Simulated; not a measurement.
A series of calculations on TiSiH$_{5}$OCl$_{3}$

## 1. Relaxation

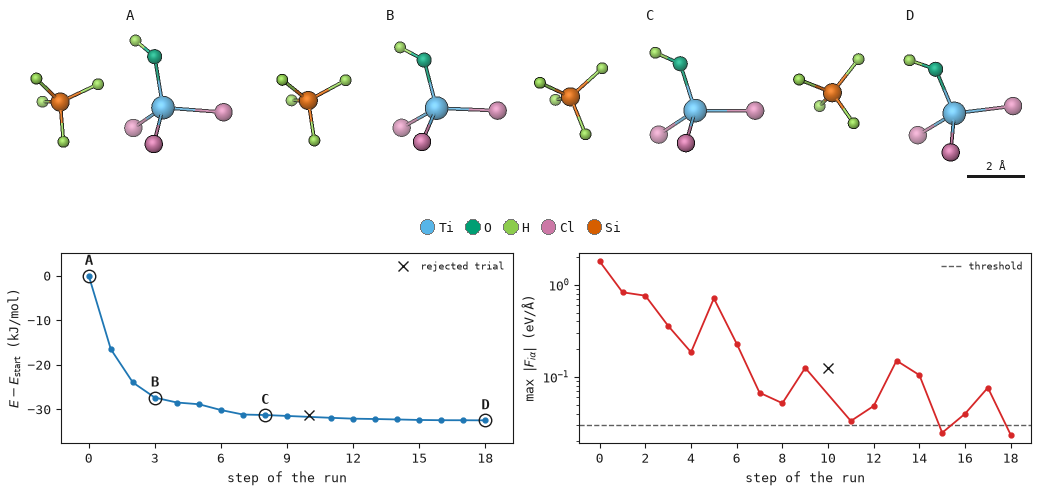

Frames of a relaxation of TiSiH5OCl3, marked on the history of the run. Style: ball-and-stick. Shown at a tilt.

The run was meant to prepare an end point of a later path (reaction) calculation, from a guessed geometry; whether the relaxed structure still is that end point isn't judged here.

Computed with an electronic-structure code, RKS PBE/def2-SVP. (no spin polarisation; force threshold 0.03 eV/Å; at most 50 steps)

> Describe the path.

The largest move after the best rigid fit is that of an H atom, 1.14 Å. By element the largest moves are H 1.14 Å, Cl 0.67 Å, Ti 0.45 Å, O 0.45 Å, Si 0.43 Å. Among the contacts that change: H–Ti 2.474 → 3.889 Å, O–Ti 1.859 → 1.756 Å, H–Si 1.479 → 1.513 Å, Cl–Ti 2.183 → 2.193 Å. Among the angles between lasting bonds that change: O–Ti–Cl 114.1° → 107.1°, Cl–Ti–Cl 105.0° → 111.4°, Ti–O–H 126.0° → 132.1°. Among other motions, groups turn about O–Ti by about 35°. Over 17 accepted moves (18 points after the start) the energy falls by 32.4 kJ/mol. The largest force component goes from 1.8 to 0.024 eV/Å. The line search rejected the trial step at point 10 of the run, counted from 0. The forces were under the threshold at step 15 (counted from 0), but the run went on from there. From step 0 to 3: Cl and H atoms move most (0.50 Å), energy −27.3 kJ/mol. From step 3 to 8: H atoms move most (0.47 Å), energy −3.91 kJ/mol. From step 8 to 18: an H atom moves most (0.52 Å), energy −1.20 kJ/mol.

```
step  E − E(0), kJ/mol  largest force component, eV/Å      note
   0              0.00                         1.7935          
   1            -16.47                         0.8293          
   2            -23.94                         0.7613          
   3            -27.34                         0.3577          
   4            -28.44                         0.1854          
   5            -28.83                         0.7119          
   6            -30.13                         0.2292          
   7            -31.14                         0.0674          
   8            -31.25                         0.0519          
   9            -31.46                         0.1254          
  10            -31.35                         0.1238  rejected
  11            -31.88                         0.0332          
  12            -32.07                         0.0484          
  13            -32.15                         0.1501          
  14            -32.25                         0.1047          
  15            -32.36                         0.0248          
  16            -32.41                         0.0398          
  17            -32.42                         0.0764          
  18            -32.45                         0.0235
```

## 2. Relaxation

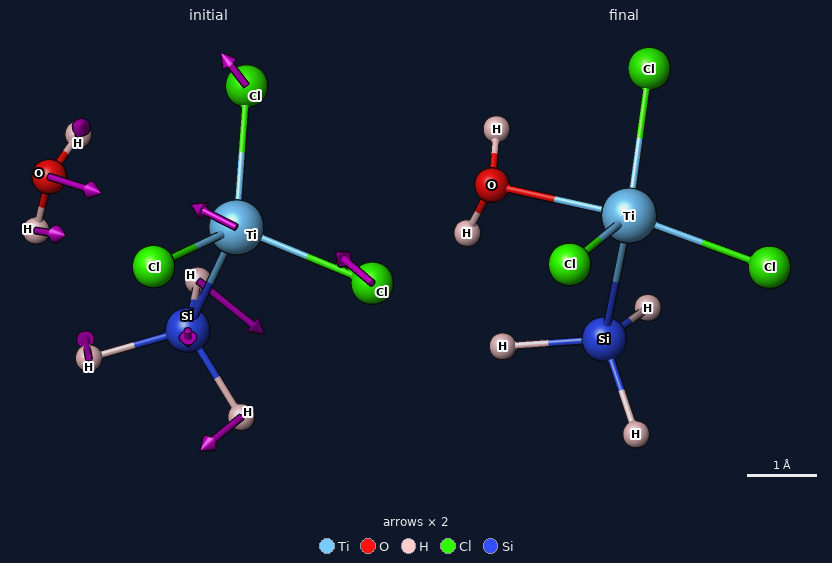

The structure of TiSiH$_{5}$OCl$_{3}$ before (left) and after (right) a relaxation, at one scale. The purple arrows give the displacements, magnified 2 times.

Style: ball-and-stick. Shown at a tilt.

The run was meant to prepare an end point of a later path (reaction) calculation, from a guessed geometry; whether the relaxed structure still is that end point isn't judged here.

Method: RKS PBE/def2-SVP. Settings: no spin polarisation; force threshold 0.03 eV/Å; at most 50 steps.

Question: Describe what moved and what it gained.

Answer: The atom that moves furthest after the best rigid fit is an H atom (0.65 Å). Largest moves by element: H 0.65 Å, O 0.51 Å, Cl 0.49 Å, Ti 0.41 Å, Si 0.20 Å. Some distances before and after: O–Ti 3.107 → 2.209 Å, H–Ti 3.451 → 2.758 Å, H–Ti 3.275 → 2.673 Å, Si–Ti 2.489 → 2.609 Å. New bonds form, among them: O–Ti (3.11 → 2.21 Å). Bond angles that change, for instance: Cl–Ti–Si 95.6° → 83.8°, Cl–Ti–Si 110.1° → 121.3°, Cl–Ti–Cl 108.7° → 102.1°. Among other motions, groups turn about Si–Ti by about 25°. Over 13 accepted moves (14 points after the start) the energy falls by 49.5 kJ/mol. The largest force component goes from 0.88 to 0.017 eV/Å. The line search rejected the trial step at point 8 of the run, counted from 0. The run took 17 s on 4 threads of AMD EPYC 9R45 96-Core Processor (Zen 5), with other jobs on the host, peak memory 0.26 GiB.

## 3. Path

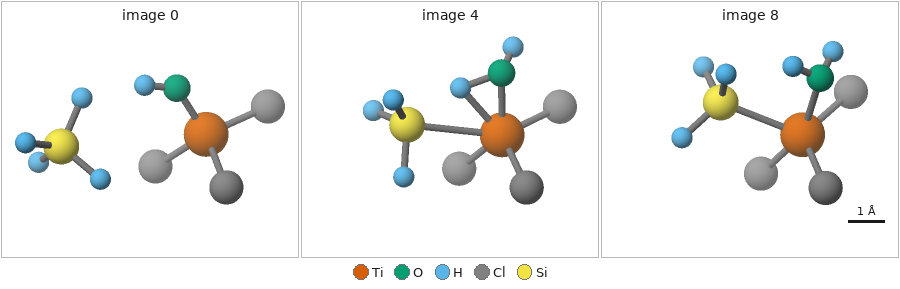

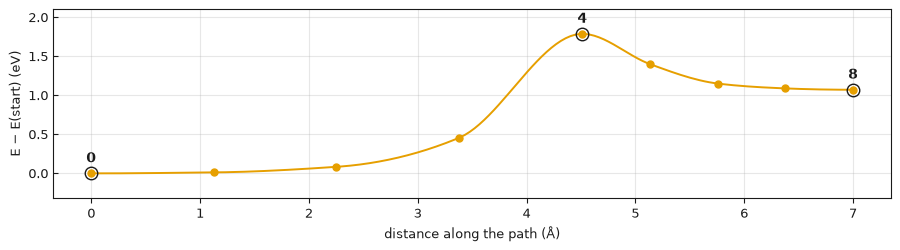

A search for the minimum-energy path of TiSiH5OCl3 by the nudged elastic band. Images are numbered from 0 (start) to 8 (end). A ball-and-stick model, seen at a tilt.

All numbers below come from RKS PBE/def2-SVP. Set-up: 7 movable images; climbing image; force threshold 0.05 eV/Å; iteration limit 60; starting path through a guess of the saddle point.

Question: What happens along the path, and what is the barrier?

Answer: Breaking: H–Si (1.51 → 2.59 Å). Forming: H–O (2.75 → 0.98 Å), Si–Ti (4.39 → 2.61 Å). Forward barrier 1.79 eV, backward barrier 0.72 eV, with image 4 at the top; the reaction energy is +1.07 eV. The band converged in 29 iterations. The largest component of the band force went from 21 to 0.041 eV/Å. The climbing image converged on the top of the path. Its vibrational analysis gives one imaginary mode (1139i cm⁻¹), as a transition state must have.

The run took 3.2 min on 4 threads of AMD EPYC 9R45 96-Core Processor (Zen 5) (shared host), peak memory 0.28 GiB.
